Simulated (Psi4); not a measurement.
## Run report: C$_{2}$H$_{3}$F$_{3}$, single-point calculation

- system: C$_{2}$H$_{3}$F$_{3}$, multiplicity 3
- method: MP3/def2-SVP, UHF (Psi4 1.11)

The run did not end well. The geometry is that of the parent species in another charge or spin state. The geometry comes from this level: PBE0-D4/def2-TZVP.

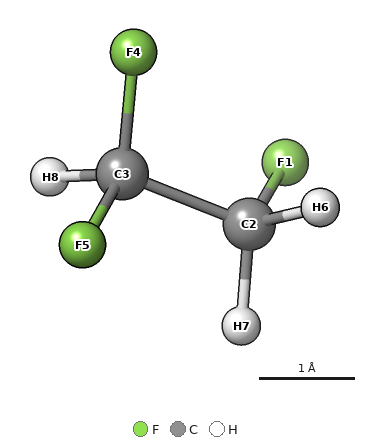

Fig. 1: The structure as given in the input (ball-and-stick view, seen at a tilt; atoms are numbered from 1 in the order of the input).

**Input (run.py)**
```python
import psi4

psi4.set_memory(1600000000)
psi4.set_num_threads(1)
psi4.core.set_output_file('output.dat', False)

molecule = psi4.geometry("""
0 3
F
C 1 1.372036
C 2 1.508762 1 109.25063
F 3 1.351544 2 110.3984 1 -68.26143
F 3 1.356196 4 107.91194 2 118.1217
H 2 1.093394 1 109.39208 3 -119.81013
H 2 1.092964 6 110.13062 1 119.98164
H 3 1.094796 4 108.17325 5 117.74722
symmetry c1
no_reorient
no_com
""")

psi4.set_options({
    'basis': 'def2-SVP',
    'reference': 'uhf',
    'puream': True,
    'e_convergence': 1e-09,
    'd_convergence': 1e-08,
    'scf_type': 'pk',
    'num_frozen_docc': 5,
    'maxiter': 100,
    'mp_type': 'conv',
    'mom_start': 5,
})

energy_value, wavefunction = psi4.energy("mp3", return_wfn=True)
print(f'total energy {energy_value:.8f} hartree = {energy_value * 27.211386:.5f} eV')
```

Machine: 1 thread of AMD EPYC (Zen 3), 64 GiB of memory available, shared host.

Launch command:
```bash
python run.py
```

**Output**
```
=> Loading Basis Set <=

    Name: DEF2-SVP
    Role: ORBITAL
    Keyword: BASIS

         ---------------------------------------------------------
                                   SCF
                              UHF Reference
                        1 Threads,   1525 MiB Core
         ---------------------------------------------------------

  ==> Geometry <==

    Molecular point group: c1
    Full point group: C1

    Geometry (in Angstrom), charge = 0, multiplicity = 3:

       Center              X                  Y                   Z               Mass
    ------------   -----------------  -----------------  -----------------  -----------------
         F            0.225060063341     0.990422809599    -1.607239335360    18.998403162730
         C            0.225060063341     0.990422809599    -0.235203335360    12.000000000000
         C            0.225060063341    -0.433977359430     0.262237044096    12.000000000000
         F           -0.951641144702    -1.033402944105    -0.025398870495    18.998403162730
         F            0.363605154861    -0.412778193034     1.611171232030    18.998403162730
         H           -0.669831512946     1.503142181785     0.127837091193     1.007825032230
         H            1.122549721516     1.500645654612     0.123621506578     1.007825032230
         H            1.030199383302    -1.037836420250    -0.168672681642     1.007825032230

  Running in c1 symmetry.

  Rotational constants: A =      0.30543  B =      0.12178  C =      0.09401 [cm^-1]
  Rotational constants: A =   9156.49161  B =   3650.86560  C =   2818.35777 [MHz]
  Nuclear repulsion =  191.359798377413824

  Charge       = 0
  Multiplicity = 3
  Electrons    = 42
  Nalpha       = 22
  Nbeta        = 20

  ==> Algorithm <==

  SCF Algorithm Type is PK.
  DIIS enabled.
  MOM enabled.
  Fractional occupation disabled.
  Guess Type is SAD.
  Energy threshold   = 1.00e-09
  Density threshold  = 1.00e-08
  Integral threshold = 1.00e-12

  ==> Primary Basis <==

  Basis Set: DEF2-SVP
    Blend: DEF2-SVP
    Number of shells: 39
    Number of basis functions: 85
    Number of Cartesian functions: 90
    Spherical Harmonics?: true
    Max angular momentum: 2

  ==> Integral Setup <==

  Using in-core PK algorithm.
   Calculation information:
      Number of atoms:                   8
      Number of AO shells:              39
      Number of primitives:             75
      Number of atomic orbitals:        90
      Number of basis functions:        85

      Integral cutoff                 1.00e-12
      Number of threads:                 1

  Performing in-core PK
  Using 13362680 doubles for integral storage.
  We computed 283368 shell quartets total.
  Whereas there are 304590 unique shell quartets.

  ==> DiskJK: Disk-Based J/K Matrices <==

    J tasked:                  Yes
    K tasked:                  Yes
    wK tasked:                  No
    Memory [MiB]:             1144
    Schwarz Cutoff:          1E-12

  Minimum eigenvalue in the overlap matrix is 3.7429303346E-03.
  Reciprocal condition number of the overlap matrix is 7.2725857001E-04.
    Using symmetric orthogonalization.

  ==> Pre-Iterations <==

  SCF Guess: Superposition of Atomic Densities via on-the-fly atomic UHF (no occupation information).

   -------------------------
    Irrep   Nso     Nmo
   -------------------------
     A         85      85
   -------------------------
    Total      85      85
   -------------------------

  ==> Iterations <==

                        Total Energy        Delta E     RMS |[F,P]|

   @UHF iter SAD:  -374.80272474003942   -3.74803e+02   0.00000e+00
   @UHF iter   1:  -374.96941229334504   -1.66688e-01   5.29650e-03 ADIIS/DIIS
   @UHF iter   2:  -375.04175638469610   -7.23441e-02   3.44870e-03 ADIIS/DIIS
   @UHF iter   3:  -375.07374504153546   -3.19887e-02   7.40590e-04 ADIIS/DIIS
   @UHF iter   4:  -375.07856262143810   -4.81758e-03   3.58315e-04 ADIIS/DIIS
   @UHF iter   5:  -375.08042529811007   -1.86268e-03   2.35832e-04 ADIIS/DIIS/MOM
   @UHF iter   6:  -375.08198686211347   -1.56156e-03   1.56047e-04 ADIIS/DIIS/MOM
   @UHF iter   7:  -375.08291760229599   -9.30740e-04   9.95371e-05 DIIS/MOM
   @UHF iter   8:  -375.08323011538073   -3.12513e-04   7.18603e-05 DIIS/MOM
   @UHF iter   9:  -375.08350439733329   -2.74282e-04   5.37528e-05 DIIS/MOM
[... 81 lines of further cycles ...]
   @UHF iter  91:  -374.77639268245355   -2.07336e-02   2.68695e-03 ADIIS/DIIS/MOM
   @UHF iter  92:  -374.31432805722591    4.62065e-01   3.16368e-03 ADIIS/DIIS/MOM
   @UHF iter  93:  -374.15103638330368    1.63292e-01   4.38625e-03 ADIIS/DIIS/MOM
   @UHF iter  94:  -374.10726354147772    4.37728e-02   5.65680e-03 ADIIS/DIIS/MOM
   @UHF iter  95:  -374.22404385829992   -1.16780e-01   5.04978e-03 ADIIS/DIIS/MOM
   @UHF iter  96:  -374.19147472821800    3.25691e-02   4.77122e-03 ADIIS/DIIS/MOM
   @UHF iter  97:  -374.41332614227304   -2.21851e-01   3.49957e-03 ADIIS/DIIS/MOM
   @UHF iter  98:  -374.20129553947407    2.12031e-01   5.49046e-03 ADIIS/DIIS/MOM
   @UHF iter  99:  -374.91014284548692   -7.08847e-01   2.47757e-03 ADIIS/DIIS/MOM
   @UHF iter 100:  -373.26938579523136    1.64076e+00   7.52447e-03 ADIIS/DIIS/MOM

PsiException: Could not converge SCF iterations in 100 iterations.

  Failed to converge.
```

**Standard output**
```
Traceback (most recent call last):
  [frames left out]
psi4.driver.p4util.exceptions.SCFConvergenceError: Could not converge SCF iterations in 100 iterations.
```

**What the run reported**

| quantity | value |
| --- | --- |
| outcome | not converged |
| wall time | 6.6 s |
| peak memory | 0.28 GiB |

The run did not converge: “psi4.driver.p4util.exceptions.SCFConvergenceError: Could not converge SCF iterations in 100 iterations.” Its last values aren't those of a finished run. Also noted for this run: occupations held by overlap or a lasting level shift; may not be the lowest state.
